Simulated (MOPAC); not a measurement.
**C4H10S2 (1,4-butanedithiol) at PM6**

What is the vertical ionisation energy of C4H10S2 (1,4-butanedithiol) at PM6? 

Program for the calculation: MOPAC 23.2.5.

1 further run of the same task is left out (set aside as unsound or not needed).

### 1 The system as given

C4H10S2: 16 atoms, total charge 0, spin state singlet. As SMILES, `SCCCCS`. The shape was relaxed beforehand at PM6. This is one conformer, not always the lowest.

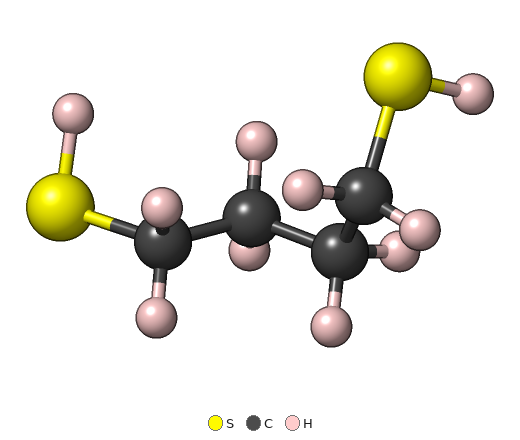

Viewed from a chosen angle; sulfur yellow, carbon dark grey, hydrogen pink.

### 2 Vibrational wavenumbers at PM6

Input file c4h10s2.mop:

```
PM6 FORCE THERMO(200,600,200) AUX(PRECISION=6) T=10M THREADS=1
C4H10S2
SCCCCS
S -1.245730 1 -2.981592 1 0.407447 1
C -0.313447 1 -1.469213 1 0.809600 1
C 0.111622 1 -0.754109 1 -0.464310 1
C 0.984009 1 0.477456 1 -0.174210 1
C 0.218542 1 1.646192 1 0.426789 1
S -0.973651 1 2.358939 1 -0.752218 1
H -2.322878 1 -2.430706 1 -0.190007 1
H -0.917266 1 -0.814328 1 1.464242 1
H 0.562270 1 -1.794825 1 1.405717 1
H -0.777408 1 -0.449582 1 -1.056303 1
H 0.677881 1 -1.448579 1 -1.120448 1
H 1.809168 1 0.192928 1 0.513912 1
H 1.490501 1 0.788242 1 -1.111164 1
H 0.908831 1 2.435345 1 0.779394 1
H -0.375458 1 1.331302 1 1.308857 1
H -0.126589 1 2.734874 1 -1.732230 1
```

On the command line:

```sh
$ mopac c4h10s2.mop
```

c4h10s2.out:

```text
MOPAC v23.2.5
PM6 CALCULATION RESULTS
[...]
           Empirical Formula: C4 H10 S2  =    16 atoms
      MOLECULAR POINT GROUP   :   C1
[...]
 DIPOLE           X         Y         Z       TOTAL
 POINT-CHG.     1.793     0.732    -0.663     2.046
 HYBRID         0.310    -0.266    -0.253     0.480
 SUM            2.102     0.466    -0.915     2.340
          GRADIENT NORM =   0.10581
[...]
          ZERO POINT ENERGY      76.397 KCAL/MOL
[...]
 FREQUENCY            35.77         C  3 -- C  4         +15.6% (960.8%)      0.0%
[...]
 FREQUENCY            53.11         S  1 -- C  2         +23.4% (999.0%)      0.0%
[...]
 FREQUENCY          2725.34         C  2 -- H  9         +33.3% ( 56.9%)     97.1%
[...]
 FREQUENCY          2728.42         C  5 -- H 14         +48.6% ( 68.6%)     97.4%
[...]
 FREQUENCY          2737.40         C  4 -- H 13         +46.7% ( 67.3%)     97.7%
[...]
 FREQUENCY          2741.04         C  3 -- H 10         +30.2% ( 54.1%)     96.2%
[...]
   TEMP. (K)   PARTITION FUNCTION   H.O.F.    ENTHALPY  HEAT CAPACITY ENTROPY
                                   KCAL/MOL   CAL/MOLE    CAL/K/MOL  CAL/K/MOL
 298.00  VIB.     0.9426D+03                  3886.0755    24.3209    26.6502
         ROT.     0.4928D+06                   888.2803     2.9808    29.0289
         INT.     0.4645D+09                  4774.3558    27.3017    55.6791
         TRA.     0.1307D+28                  1480.4672     4.9680    40.3144
         TOT.                      -14.545    6254.8229    32.2697    95.9935
 200.00  VIB.     0.1015D+03                  1887.0498    16.7297    18.6164
         ROT.     0.2710D+06                   596.1613     2.9808    27.8402
[...]
           FORCE CONSTANT IN CARTESIAN COORDINATES (Millidynes/A)
    ATOM   CHEMICAL       X               Y               Z
   NUMBER   SYMBOL  FORCE CONSTANT  FORCE CONSTANT  FORCE CONSTANT
      1       S        3.732598        1.127646        3.827339
      2       C        4.996039        6.870163        6.093299
      3       C        7.067177        7.280422        6.497473
      4       C        7.287908        6.594107        6.947071
      5       C        6.230862        5.654430        6.046765
      6       S        1.121808        4.400494        3.182695
      7       H        0.524142        0.764693        3.316501
      8       H        1.086627        1.653248        2.645299
      9       H        0.964836        1.552067        2.860623
     10       H        1.113800        1.546216        2.867021
[...]
 * JOB ENDED NORMALLY *
[...]
```

It took 0.4 s on 1 thread of Intel Xeon 6975P-C (Granite Rapids), shared host.

### 3 The doublet cation: a single-point energy at PM6

Input file input.mop:

```
pm6 uhf doublet charge=1 1scf disp aux(precision=6) threads=1
C4H10S2 charge 1

S     -1.245730 1    -2.981592 1     0.407447 1
C     -0.313447 1    -1.469213 1     0.809600 1
C      0.111622 1    -0.754109 1    -0.464310 1
C      0.984009 1     0.477456 1    -0.174210 1
C      0.218542 1     1.646192 1     0.426789 1
S     -0.973651 1     2.358939 1    -0.752218 1
H     -2.322878 1    -2.430706 1    -0.190007 1
H     -0.917266 1    -0.814328 1     1.464242 1
H      0.562270 1    -1.794825 1     1.405717 1
H     -0.777408 1    -0.449582 1    -1.056303 1
H      0.677881 1    -1.448579 1    -1.120448 1
H      1.809168 1     0.192928 1     0.513912 1
H      1.490501 1     0.788242 1    -1.111164 1
H      0.908831 1     2.435345 1     0.779394 1
H     -0.375458 1     1.331302 1     1.308857 1
H     -0.126589 1     2.734874 1    -1.732230 1
```

On the command line:

```sh
$ mopac input.mop
```

input.out (excerpt; [...] marks lines left out):

```text
MOPAC v23.2.5
PM6 CALCULATION RESULTS
[...]
           Empirical Formula: C4 H10 S2  =    16 atoms
      MOLECULAR POINT GROUP   :   C1
[...]
     SCF FIELD WAS ACHIEVED
[...]
                              SUM =        184.38538 KCAL/MOL = FINAL HEAT OF FORMATION
          TOTAL ENERGY            =       -966.76052 EV
          ELECTRONIC ENERGY       =      -4229.32963 EV
          CORE-CORE REPULSION     =       3262.56912 EV
          COSMO AREA              =        163.03 SQUARE ANGSTROMS
          COSMO VOLUME            =        160.74 CUBIC ANGSTROMS
          IONIZATION POTENTIAL    =         11.844905 EV
          ALPHA SOMO LUMO (EV)    =        -11.845 -6.130
          BETA  SOMO LUMO (EV)    =        -11.845 -8.235
          NO. OF ALPHA ELECTRONS  =         19
          NO. OF BETA  ELECTRONS  =         18
          MOLECULAR WEIGHT        =        122.2430         POINT GROUP:  C1
[...]
                             CARTESIAN COORDINATES
   1    S       -1.245730000    -2.981592000     0.407447000
[...]
              NET ATOMIC CHARGES AND DIPOLE CONTRIBUTIONS
  ATOM NO.   TYPE          CHARGE      No. of ELECS.   s-Pop       p-Pop       d-Pop
    1          S           0.645688        5.3543     1.89172     3.27097     0.19163
    2          C          -0.419653        4.4197     1.13393     3.28572
    3          C          -0.247525        4.2475     1.08926     3.15826
    4          C          -0.236486        4.2365     1.08590     3.15059
    5          C          -0.302154        4.3022     1.10653     3.19563
    6          S          -0.224498        6.2245     1.92392     4.16919     0.13139
    7          H           0.176637        0.8234     0.82336
    8          H           0.221915        0.7781     0.77808
    9          H           0.217215        0.7828     0.78278
   10          H           0.171736        0.8283     0.82826
   11          H           0.151279        0.8487     0.84872
   12          H           0.149963        0.8500     0.85004
[...]
 DIPOLE           X         Y         Z       TOTAL
 POINT-CHG.    -1.114    -9.869     1.441    10.035
 HYBRID         0.195     0.068     0.440     0.486
 SUM           -0.919    -9.801     1.881    10.022
[...]
                    (S**2)  =    0.760405
[...]
 * JOB ENDED NORMALLY *
[...]
```

Run time: 0.04 s. Hardware: 1 thread of Intel Xeon 6975P-C (Granite Rapids), shared host.

### 4 Outcome

At PM6:

```
                                          quantity           value
                     run 2, PM6: heat of formation  -14.5 kcal/mol
            run 2, PM6: lowest harmonic wavenumber         36 cm⁻¹
           run 2, PM6: highest harmonic wavenumber       2741 cm⁻¹
                     run 2, PM6: zero-point energy    319.6 kJ/mol
                      doublet cation: total energy    -35.52779 Eh
        doublet cation: HOMO energy (over α and β)       -11.85 eV
        doublet cation: LUMO energy (over α and β)        -8.23 eV
                 doublet cation: heat of formation  184.4 kcal/mol
                              doublet cation: ⟨S²⟩           0.760
vertical ionisation energy (to the doublet cation)        8.626 eV
```

The vertical ionisation energy comes to 8.63 eV (832 kJ/mol). All 42 modes (run 2, PM6) are real, so the shape is a minimum at this level.
